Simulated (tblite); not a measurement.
**Geometry relaxation, with input and output: Al$_{15}$N$_{15}$H$_{14}$ (part 1 of 4)**

The run: geometry relaxation of Al$_{15}$N$_{15}$H$_{14}$. Method and program: GFN2-xTB geometry optimisation, gas phase (tblite 0.8.0).

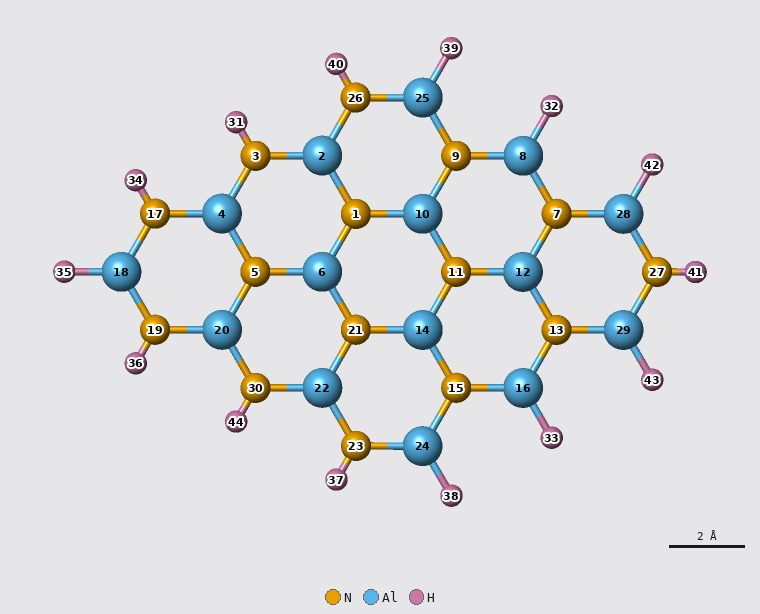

Figure 1. The structure as given in the input (ball-and-stick view, seen on its broad side; atoms are numbered from 1 in the order of the input). Sticks mark near contacts.

Summary:

| quantity | value |
| --- | --- |
| outcome | converged |
| total energy | −1851.9443 eV |
| HOMO | −9.97 eV |
| LUMO | −7.64 eV |
| point group | C2v |
| dipole moment | 2.50 D |
| hardware | 4 CPU threads, shared host |
| wall time | 5.2 s (CPU time 7.3 s) |
| peak memory | 0.16 GiB |

The input:
```
{"job": {"kind": "relax", "xc": "GFN2-xTB", "basis": "xTB"}, "charge": 0, "multiplicity": 1}
N     -1.573600     0.886800    -0.001600
Al    -3.140600     1.791200    -0.006900
N     -4.691000     0.886300     0.001000
Al    -4.696900    -0.907000    -0.006200
N     -3.138400    -1.812600     0.003400
Al    -1.581800    -0.911900    -0.002600
N      3.098100     3.590300    -0.003300
Al     1.542600     4.491300     0.001500
N     -0.017000     3.586500    -0.000400
Al    -0.022500     1.787800     0.001600
N      1.537100     0.887400    -0.002100
Al     3.095500     1.786600    -0.000000
N      4.653500     0.889300     0.005000
Al     1.541400    -0.912000    -0.002700
N      3.095800    -1.806300     0.000200
Al     4.655000    -0.910800     0.006300
N     -6.254700    -1.809500     0.000900
Al    -6.256200    -3.614800    -0.001000
N     -4.696800    -4.509600     0.002500
Al    -3.134600    -3.610500     0.002700
N     -0.022000    -1.807600     0.001500
Al    -0.020600    -3.609900    -0.000200
N      1.542600    -4.506800     0.006600
Al     3.093800    -3.615700    -0.001500
Al    -1.578000     4.491200     0.000900
N     -3.143500     3.587700     0.002500
N      6.216400     3.590900    -0.000700
Al     4.656300     4.489200     0.001200
Al     6.216300     1.789000    -0.002000
N     -1.577400    -4.511000     0.003400
H     -5.593300     1.409200    -0.001100
H      1.537300     6.029900     0.000200
H      5.989500    -1.681300    -0.001900
H     -7.153600    -1.292700     0.003700
H     -7.587500    -4.379600    -0.003300
H     -4.695700    -5.549200    -0.002900
H      1.538400    -5.551300    -0.004100
H      4.432600    -4.378900    -0.002600
H     -1.577400     6.024700    -0.000100
H     -4.042800     4.112000     0.001200
H      7.116300     4.106300     0.003800
H      4.662800     6.023000     0.003700
H      7.554300     1.019600    -0.003600
H     -1.575900    -5.551900    -0.001800
```

The first line tells a small driver script what to run in tblite; the rest is the geometry in Å.

Command:
```bash
OMP_NUM_THREADS=4 python <driver script> task.json out
```

Output:
```
step      E/eV     max force
  0   -1851.77800    1.036
  1   -1851.87495    0.384
  2   -1851.89125    0.203
  3   -1851.90675    0.149
  4   -1851.91223    0.152
  5   -1851.91883    0.133
  6   -1851.92266    0.127
  7   -1851.92767    0.122
  8   -1851.93161    0.124
  9   -1851.93424    0.081
 10   -1851.93545    0.055
 11   -1851.93615    0.047
 12   -1851.93676    0.048
 13   -1851.93738    0.050
 14   -1851.93805    0.048
 15   -1851.93877    0.061
 16   -1851.93951    0.049
 17   -1851.94014    0.042
 18   -1851.94064    0.049
 19   -1851.94111    0.053
 20   -1851.94164    0.044
 21   -1851.94215    0.051
 22   -1851.94252    0.039
 23   -1851.94273    0.031
 24   -1851.94289    0.034
 25   -1851.94309    0.035
 26   -1851.94331    0.042
 27   -1851.94354    0.033
 28   -1851.94372    0.030
 29   -1851.94388    0.028
 30   -1851.94405    0.028
 31   -1851.94419    0.028
 32   -1851.94431    0.017
```

Trajectory as extended XYZ (Å, eV, eV/Å), 19 of the 24 frames kept, from step=0 to step=32:
```
44
Properties=species:S:1:pos:R:3:forces:R:3 step=0 energy=-1851.77800
N    -1.5736    0.8868   -0.0016   -0.2490   0.0760  -0.0110
Al   -3.1406    1.7912   -0.0069   -0.2200  -0.1280   0.0290
N    -4.6910    0.8863    0.0010   -0.7850   0.4840  -0.0230
Al   -4.6969   -0.9070   -0.0062   -0.2160   0.2700   0.0310
N    -3.1384   -1.8126    0.0034   -0.1000   0.0120  -0.0150
Al   -1.5818   -0.9119   -0.0026    0.0750   0.0430   0.0130
N     3.0981    3.5903   -0.0033    0.0790   0.1930   0.0050
Al    1.5426    4.4913    0.0015   -0.1300   0.0820  -0.0100
N    -0.0170    3.5865   -0.0004   -0.0170   0.3740   0.0070
Al   -0.0225    1.7878    0.0016    0.1110  -0.1680  -0.0100
N     1.5371    0.8874   -0.0021    0.0110   0.0330   0.0000
Al    3.0955    1.7866    0.0000   -0.2220  -0.0340   0.0000
N     4.6535    0.8893    0.0050    0.3570  -0.0730   0.0030
Al    1.5414   -0.9120   -0.0027   -0.2950   0.1380   0.0090
N     3.0958   -1.8063    0.0002    0.3200  -0.3590   0.0000
Al    4.6550   -0.9108    0.0063    0.1210  -0.0880  -0.0190
N    -6.2547   -1.8095    0.0009   -0.7200  -0.0070  -0.0090
Al   -6.2562   -3.6148   -0.0010   -0.1180   0.0690   0.0070
N    -4.6968   -4.5096    0.0025   -0.2360  -0.7610  -0.0110
Al   -3.1346   -3.6105    0.0027    0.2000  -0.4600   0.0020
N    -0.0220   -1.8076    0.0015    0.0600  -0.0770  -0.0110
Al   -0.0206   -3.6099   -0.0002   -0.2320  -0.2980   0.0160
N     1.5426   -4.5068    0.0066    0.1140  -1.0300  -0.0280
Al    3.0938   -3.6157   -0.0015    0.2040  -0.0850   0.0130
Al   -1.5780    4.4912    0.0009   -0.3290  -0.0050   0.0010
N    -3.1435    3.5877    0.0025   -0.4360   0.8070  -0.0120
N     6.2164    3.5909   -0.0007    0.6820   0.3450   0.0050
Al    4.6563    4.4892    0.0012    0.1020   0.3070  -0.0050
Al    6.2163    1.7890   -0.0020    0.3320  -0.1330   0.0100
N    -1.5774   -4.5110    0.0034    0.0090  -0.7690  -0.0140
H    -5.5933    1.4092   -0.0011    0.8440  -0.4930   0.0020
H     1.5373    6.0299    0.0002    0.0140  -0.0050   0.0030
H     5.9895   -1.6813   -0.0019   -0.0240   0.0280   0.0060
H    -7.1536   -1.2927    0.0037    0.6670  -0.3000  -0.0030
H    -7.5875   -4.3796   -0.0033    0.0680   0.0360  -0.0010
H    -4.6957   -5.5492   -0.0029    0.0760   0.8120   0.0070
H     1.5384   -5.5513   -0.0041   -0.0560   0.9810   0.0160
H     4.4326   -4.3789   -0.0026   -0.0870   0.0610  -0.0030
H    -1.5774    6.0247   -0.0001    0.0120  -0.0170   0.0000
H    -4.0428    4.1120    0.0012    0.7290  -0.4970   0.0020
H     7.1163    4.1063    0.0038   -0.5990  -0.3360  -0.0060
H     4.6628    6.0230    0.0037    0.0070  -0.0290   0.0020
H     7.5543    1.0196   -0.0036   -0.1170   0.0800  -0.0030
H    -1.5759   -5.5519   -0.0018   -0.0060   0.9210   0.0080
44
Properties=species:S:1:pos:R:3:forces:R:3 step=1 energy=-1851.87495
N    -1.5772    0.8879   -0.0017   -0.1840   0.0780  -0.0100
Al   -3.1438    1.7894   -0.0065   -0.2680   0.1010   0.0270
N    -4.7022    0.8932    0.0006    0.0650  -0.0190  -0.0200
Al   -4.7000   -0.9032   -0.0057   -0.2700   0.1910   0.0290
N    -3.1398   -1.8124    0.0032   -0.1100  -0.0520  -0.0140
Al   -1.5807   -0.9113   -0.0024    0.0250   0.0110   0.0120
N     3.0993    3.5931   -0.0032    0.0670   0.1460   0.0040
Al    1.5408    4.4925    0.0014   -0.0550   0.0900  -0.0090
N    -0.0172    3.5919   -0.0003   -0.0870   0.1930   0.0070
Al   -0.0209    1.7854    0.0014    0.0180  -0.0030  -0.0100
N     1.5373    0.8879   -0.0021   -0.0120  -0.0010   0.0000
Al    3.0923    1.7861    0.0000   -0.0190   0.0110   0.0000
N     4.6586    0.8883    0.0050    0.2210  -0.0190   0.0020
Al    1.5372   -0.9100   -0.0025   -0.0630   0.0080   0.0090
N     3.1003   -1.8115    0.0002    0.1250  -0.1960   0.0000
Al    4.6567   -0.9121    0.0060    0.1030  -0.0620  -0.0180
N    -6.2650   -1.8097    0.0008    0.0020  -0.2420  -0.0100
Al   -6.2578   -3.6138   -0.0010   -0.0340   0.0140   0.0060
N    -4.7002   -4.5205    0.0024   -0.1680   0.1360  -0.0070
Al   -3.1318   -3.6171    0.0027    0.0490  -0.3810   0.0010
N    -0.0211   -1.8087    0.0014    0.0040  -0.1470  -0.0100
Al   -0.0239   -3.6142    0.0000   -0.0520  -0.3350   0.0150
N     1.5442   -4.5216    0.0062    0.0850   0.1250  -0.0180
Al    3.0967   -3.6169   -0.0013    0.0250  -0.1950   0.0120
Al   -1.5827    4.4912    0.0010   -0.2520   0.0310   0.0010
N    -3.1497    3.5992    0.0023    0.2060   0.1100  -0.0110
N     6.2261    3.5958   -0.0006   -0.0660  -0.0770   0.0020
Al    4.6578    4.4935    0.0012    0.1950   0.1610  -0.0050
Al    6.2210    1.7871   -0.0019    0.2600   0.0450   0.0090
N    -1.5772   -4.5220    0.0032    0.0070   0.0700  -0.0090
H    -5.5812    1.4021   -0.0011    0.0370  -0.0210   0.0000
H     1.5375    6.0298    0.0003    0.0160   0.0100   0.0030
H     5.9891   -1.6809   -0.0018    0.0040   0.0120   0.0060
H    -7.1441   -1.2970    0.0036    0.0800   0.0260  -0.0010
H    -7.5865   -4.3791   -0.0033    0.0430   0.0240  -0.0010
H    -4.6946   -5.5376   -0.0028    0.0640   0.0370   0.0030
H     1.5376   -5.5373   -0.0039   -0.0570   0.0040   0.0060
H     4.4314   -4.3780   -0.0026   -0.0380   0.0320  -0.0030
H    -1.5773    6.0244   -0.0001    0.0100  -0.0120   0.0000
H    -4.0324    4.1049    0.0013    0.0280  -0.0820   0.0010
H     7.1078    4.1015    0.0037    0.0310   0.0230  -0.0030
H     4.6629    6.0226    0.0037    0.0080   0.0300   0.0020
H     7.5526    1.0208   -0.0036   -0.0450   0.0390  -0.0030
H    -1.5760   -5.5388   -0.0017    0.0000   0.0860   0.0030
44
Properties=species:S:1:pos:R:3:forces:R:3 step=3 energy=-1851.90675
N    -1.5877    0.8929   -0.0023   -0.0830   0.0570  -0.0060
Al   -3.1561    1.7952   -0.0049    0.0020   0.0970   0.0180
N    -4.7017    0.8939   -0.0005   -0.0310   0.0000  -0.0120
Al   -4.7127   -0.8959   -0.0041    0.0010  -0.1160   0.0190
N    -3.1471   -1.8164    0.0024   -0.1090  -0.0880  -0.0090
Al   -1.5804   -0.9112   -0.0018   -0.0770  -0.0410   0.0080
N     3.1036    3.6015   -0.0030    0.0590   0.0810   0.0030
Al    1.5382    4.4971    0.0009    0.0110   0.0120  -0.0060
N    -0.0229    3.6020    0.0001   -0.0800   0.0330   0.0050
Al   -0.0213    1.7865    0.0009   -0.1010   0.0950  -0.0080
N     1.5368    0.8878   -0.0021    0.0050  -0.0010   0.0000
Al    3.0930    1.7872    0.0000    0.1370   0.0510   0.0010
N     4.6708    0.8879    0.0051    0.0770   0.0280   0.0010
Al    1.5351   -0.9112   -0.0020    0.0690  -0.1260   0.0070
N     3.1065   -1.8219    0.0002   -0.0010  -0.0370   0.0010
Al    4.6618   -0.9152    0.0050   -0.0030   0.0010  -0.0130
N    -6.2669   -1.8204    0.0002    0.0150  -0.0050  -0.0050
Al   -6.2610   -3.6143   -0.0006   -0.0850  -0.0770   0.0020
N    -4.7088   -4.5165    0.0020   -0.0270   0.0190  -0.0040
Al   -3.1308   -3.6340    0.0028   -0.1110   0.0830  -0.0010
N    -0.0211   -1.8185    0.0008   -0.0250  -0.1470  -0.0060
Al   -0.0256   -3.6297    0.0008    0.0760  -0.0040   0.0080
N     1.5479   -4.5192    0.0051   -0.0030  -0.0110  -0.0120
Al    3.0995   -3.6263   -0.0007    0.0550  -0.0340   0.0070
Al   -1.5932    4.4945    0.0010    0.0750   0.1250   0.0000
N    -3.1430    3.6049    0.0017   -0.0520  -0.0760  -0.0070
N     6.2262    3.5937   -0.0004    0.0220   0.0010   0.0020
Al    4.6670    4.5021    0.0009    0.0340   0.0370  -0.0040
Al    6.2342    1.7887   -0.0013    0.0450   0.0120   0.0080
N    -1.5768   -4.5212    0.0027   -0.0130  -0.0220  -0.0050
H    -5.5786    1.4006   -0.0011   -0.0880   0.0530   0.0000
H     1.5384    6.0309    0.0004    0.0140   0.0540   0.0020
H     5.9900   -1.6805   -0.0014    0.0630  -0.0230   0.0040
H    -7.1381   -1.2966    0.0035    0.0110   0.0210  -0.0010
H    -7.5842   -4.3779   -0.0034   -0.0130  -0.0090   0.0000
H    -4.6912   -5.5332   -0.0026    0.0220   0.0080   0.0030
H     1.5344   -5.5345   -0.0035   -0.0370  -0.0350   0.0050
H     4.4298   -4.3768   -0.0028    0.0440  -0.0420  -0.0020
H    -1.5769    6.0240   -0.0001   -0.0130   0.0340   0.0000
H    -4.0295    4.0995    0.0013   -0.0520  -0.0100   0.0010
H     7.1072    4.1015    0.0036    0.0320   0.0210  -0.0030
H     4.6636    6.0252    0.0038    0.0320   0.1030   0.0010
H     7.5513    1.0226   -0.0038    0.0980  -0.0190  -0.0030
H    -1.5760   -5.5339   -0.0015    0.0030  -0.1020   0.0020
44
Properties=species:S:1:pos:R:3:forces:R:3 step=4 energy=-1851.91223
N    -1.5918    0.8952   -0.0026   -0.0360   0.0100  -0.0040
Al   -3.1591    1.7984   -0.0042    0.0220   0.0420   0.0130
N    -4.7023    0.8942   -0.0010   -0.0610  -0.0050  -0.0090
Al   -4.7159   -0.8961   -0.0033    0.0480  -0.1140   0.0150
N    -3.1508   -1.8189    0.0020   -0.0660  -0.0550  -0.0070
Al   -1.5817   -0.9120   -0.0015   -0.0830  -0.0430   0.0050
N     3.1057    3.6051   -0.0029    0.0400   0.0510   0.0030
Al    1.5377    4.4985    0.0006    0.0170  -0.0110  -0.0050
N    -0.0257    3.6051    0.0003   -0.0350   0.0110   0.0050
Al   -0.0232    1.7884    0.0006   -0.0880   0.0690  -0.0070
N     1.5367    0.8877   -0.0021    0.0110   0.0050   0.0000
Al    3.0956    1.7884    0.0000    0.1160   0.0460   0.0010
N     4.6752    0.8882    0.0052    0.0390   0.0190   0.0000
Al    1.5357   -0.9137   -0.0018    0.0480  -0.1070   0.0050
N     3.1081   -1.8253    0.0002   -0.0010  -0.0050   0.0010
Al    4.6630   -0.9160    0.0045   -0.0180   0.0160  -0.0110
N    -6.2672   -1.8231    0.0000   -0.0040   0.0210  -0.0030
Al   -6.2634   -3.6158   -0.0005   -0.0760  -0.0660   0.0010
N    -4.7114   -4.5153    0.0018   -0.0070  -0.0160  -0.0030
Al   -3.1325   -3.6368    0.0028   -0.0910   0.1210  -0.0020
N    -0.0216   -1.8236    0.0005   -0.0340  -0.0710  -0.0040
Al   -0.0247   -3.6337    0.0012    0.0550   0.0290   0.0060
N     1.5489   -4.5190    0.0046    0.0070  -0.0500  -0.0100
Al    3.1012   -3.6292   -0.0004    0.0470  -0.0080   0.0050
Al   -1.5946    4.4975    0.0010    0.0730   0.1060  -0.0010
N    -3.1423    3.6051    0.0014   -0.0660  -0.0320  -0.0050
N     6.2267    3.5932   -0.0004    0.0460   0.0280   0.0020
Al    4.6699    4.5050    0.0007    0.0070   0.0260  -0.0030
Al    6.2384    1.7893   -0.0010    0.0140   0.0020   0.0070
N    -1.5769   -4.5216    0.0024   -0.0310  -0.0470  -0.0030
H    -5.5793    1.4011   -0.0011   -0.0840   0.0480   0.0000
H     1.5389    6.0321    0.0005    0.0120   0.0570   0.0010
H     5.9914   -1.6809   -0.0013    0.0650  -0.0260   0.0030
H    -7.1363   -1.2962    0.0035   -0.0020   0.0180  -0.0020
H    -7.5839   -4.3777   -0.0034   -0.0450  -0.0280   0.0000
H    -4.6899   -5.5318   -0.0025    0.0130  -0.0010   0.0020
H     1.5329   -5.5342   -0.0033   -0.0310  -0.0410   0.0050
H     4.4302   -4.3772   -0.0029    0.0660  -0.0600  -0.0010
H    -1.5771    6.0245   -0.0001   -0.0180   0.0640   0.0000
H    -4.0296    4.0978    0.0014   -0.0610   0.0020   0.0010
H     7.1075    4.1018    0.0035    0.0290   0.0180  -0.0030
H     4.6644    6.0277    0.0039    0.0390   0.1070   0.0010
H     7.5528    1.0227   -0.0039    0.1240  -0.0270  -0.0020
H    -1.5759   -5.5343   -0.0014    0.0010  -0.1030   0.0020
44
Properties=species:S:1:pos:R:3:forces:R:3 step=5 energy=-1851.91883
N    -1.5978    0.8980   -0.0030    0.0240  -0.0680  -0.0010
Al   -3.1631    1.8030   -0.0030    0.0080  -0.0470   0.0060
N    -4.7045    0.8943   -0.0018   -0.0890  -0.0120  -0.0030
Al   -4.7191   -0.8982   -0.0020    0.0620  -0.0480   0.0070
N    -3.1568   -1.8231    0.0014    0.0130   0.0120  -0.0020
Al   -1.5851   -0.9138   -0.0010   -0.0610  -0.0310   0.0020
N     3.1093    3.6108   -0.0026    0.0120   0.0050   0.0010
Al    1.5374    4.5000    0.0002    0.0210  -0.0210  -0.0030
N    -0.0298    3.6097    0.0007    0.0310  -0.0040   0.0030
Al   -0.0273    1.7920    0.0000   -0.0300   0.0000  -0.0060
N     1.5370    0.8879   -0.0021    0.0190   0.0110   0.0010
Al    3.1011    1.7908    0.0000    0.0390   0.0240   0.0010
N     4.6819    0.8890    0.0053   -0.0060   0.0010   0.0000
Al    1.5371   -0.9189   -0.0013   -0.0080  -0.0310   0.0030
N     3.1104   -1.8298    0.0003    0.0110   0.0220   0.0020
Al    4.6643   -0.9166    0.0036   -0.0120   0.0230  -0.0070
N    -6.2679   -1.8266   -0.0003   -0.0270   0.0230   0.0010
Al   -6.2679   -3.6189   -0.0004   -0.0450  -0.0260  -0.0010
N    -4.7152   -4.5142    0.0015    0.0020  -0.0410  -0.0010
Al   -3.1362   -3.6383    0.0027   -0.0240   0.0830  -0.0040
N    -0.0229   -1.8310    0.0001   -0.0450   0.0560  -0.0010
Al   -0.0228   -3.6388    0.0018   -0.0100   0.0240   0.0010
N     1.5505   -4.5199    0.0037    0.0290  -0.0790  -0.0060
Al    3.1043   -3.6334    0.0001    0.0340   0.0060   0.0010
Al   -1.5955    4.5036    0.0010    0.0150   0.0510  -0.0010
N    -3.1424    3.6055    0.0009   -0.0460   0.0610  -0.0020
N     6.2284    3.5933   -0.0002    0.0500   0.0480   0.0020
Al    4.6741    4.5095    0.0005   -0.0060   0.0320  -0.0010
Al    6.2443    1.7901   -0.0005    0.0090  -0.0090   0.0050
N    -1.5779   -4.5231    0.0021   -0.0510  -0.0670  -0.0010
H    -5.5820    1.4026   -0.0011   -0.0530   0.0230  -0.0010
H     1.5398    6.0350    0.0006    0.0080   0.0440   0.0010
H     5.9946   -1.6818   -0.0010    0.0470  -0.0180   0.0020
H    -7.1341   -1.2952    0.0034   -0.0170   0.0160  -0.0020
H    -7.5847   -4.3783   -0.0034   -0.0930  -0.0560   0.0000
H    -4.6879   -5.5301   -0.0023    0.0050  -0.0210   0.0020
H     1.5303   -5.5349   -0.0030   -0.0220  -0.0540   0.0040
H     4.4322   -4.3792   -0.0030    0.0840  -0.0750   0.0000
H    -1.5777    6.0268   -0.0001   -0.0220   0.1080   0.0000
H    -4.0310    4.0958    0.0014   -0.0640   0.0130   0.0000
H     7.1087    4.1026    0.0033    0.0370   0.0210  -0.0020
H     4.6663    6.0333    0.0040    0.0470   0.0920   0.0010
H     7.5575    1.0223   -0.0041    0.1310  -0.0240  -0.0020
H    -1.5759   -5.5369   -0.0012   -0.0060  -0.0660   0.0020
```

Hardware: 4 threads of Arm Neoverse N1. The machine was shared with other jobs.
